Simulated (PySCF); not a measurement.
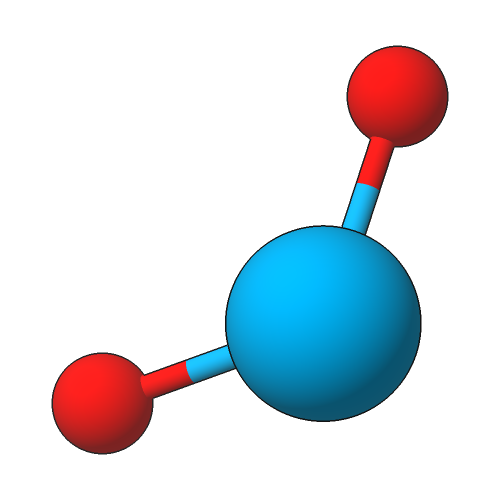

Ball-and-stick drawing of a structure. Every bond is drawn as one stick, whatever its order. Colours: thorium blue, oxygen red.

Charge 0, singlet. The geometry was computed by an optimisation with B3LYP/RSC97/def2-TZVP with core potentials.

Which formula does it have?

Answer. ThO₂, 3 atoms: 1 thorium and 2 oxygen.

How many bonds of each kind are drawn?

Answer. 2 O–Th. Sticks follow a distance rule.

Which point group does it belong to?

Answer. C2v.

The parts below concern this one geometry. Atoms keep their numbers from picture to picture.

**Shape**

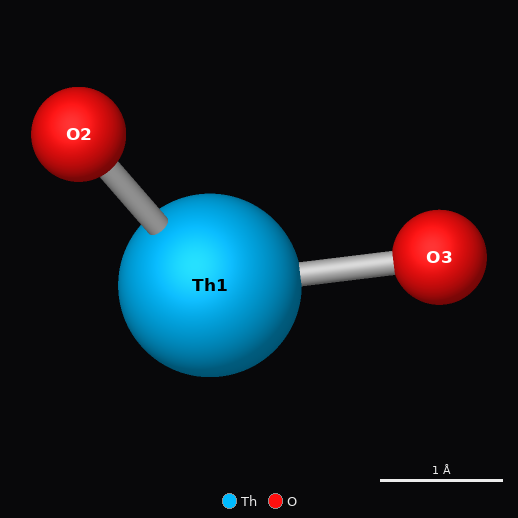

The atoms are numbered.

Describe the coordination of atom 1.

Answer. Th1 has 2 neighbours (O2 at 1.90, O3 at 1.90 Å); the arrangement is bent.

**Electronic properties**

Level of theory: RKS-based B3LYP, Th Stuttgart RSC 1997 with ECP60, O def2-TZVP; scalar-relativistic core potentials; density fitting (PySCF 2.14.0).

Estimate the ideal-gas entropy at 298 K (rigid rotor, harmonic).

Answer. 285.7 J/(mol K).

What is the HOMO energy (Kohn–Sham orbital)?

Answer. −6.34 eV.

Estimate the HOMO–LUMO gap.

Answer. 3.69 eV.

Give the dipole moment at this level.

Answer. 6.81 D.

**Vibrations**

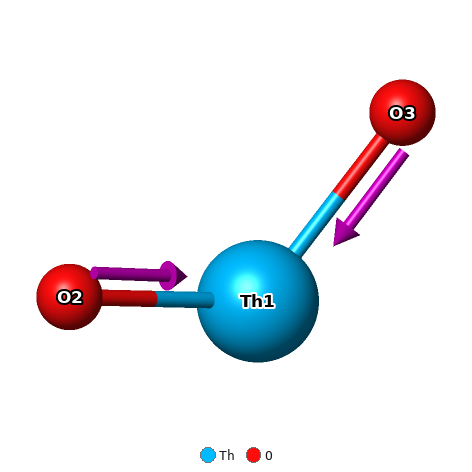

The arrows show one normal mode. Harmonic vibrations computed with RKS-based B3LYP, Th Stuttgart RSC 1997 with ECP60, O def2-TZVP; scalar-relativistic core potentials; density fitting (PySCF 2.14.0) at a stationary point of the same level.

What kind of motion is it?

Answer. Mostly in-phase stretching of 2 Th–O bonds.

Estimate its harmonic wavenumber.

Answer. 820 cm⁻¹, symmetry a1 in C2v, infrared intensity 117 km/mol; it is mode 3 of 3 counted from the lowest.

**Charges**

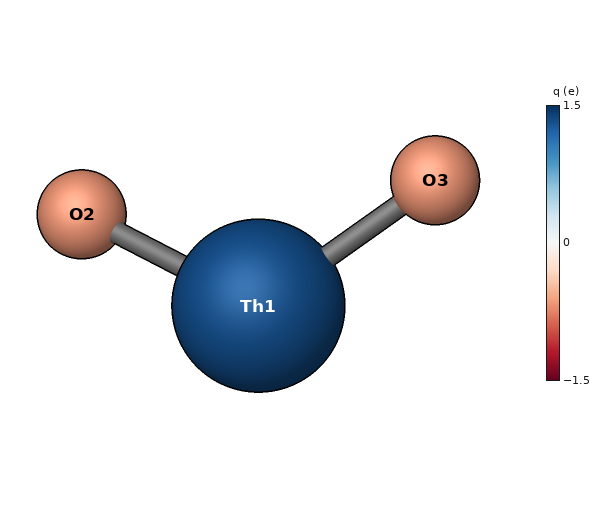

Atoms are coloured by their Mulliken charges. Properties computed with RKS-based B3LYP, Th Stuttgart RSC 1997 with ECP60, O def2-TZVP; scalar-relativistic core potentials; density fitting (PySCF 2.14.0).

Give the Mulliken charges atom by atom.

| atom | value (e) |
| --- | --- |
| Th1 | 1.32 |
| O2 | −0.66 |
| O3 | −0.66 |

Mulliken values depend strongly on the basis set and can even reverse the polarity of a bond. The search tried a few shapes and spins; others may lie lower.

The PySCF run behind this (3 atoms in its input) needed 47 s of wall time on 4 threads of Arm Neoverse V2. The host was shared, so the time is rough.
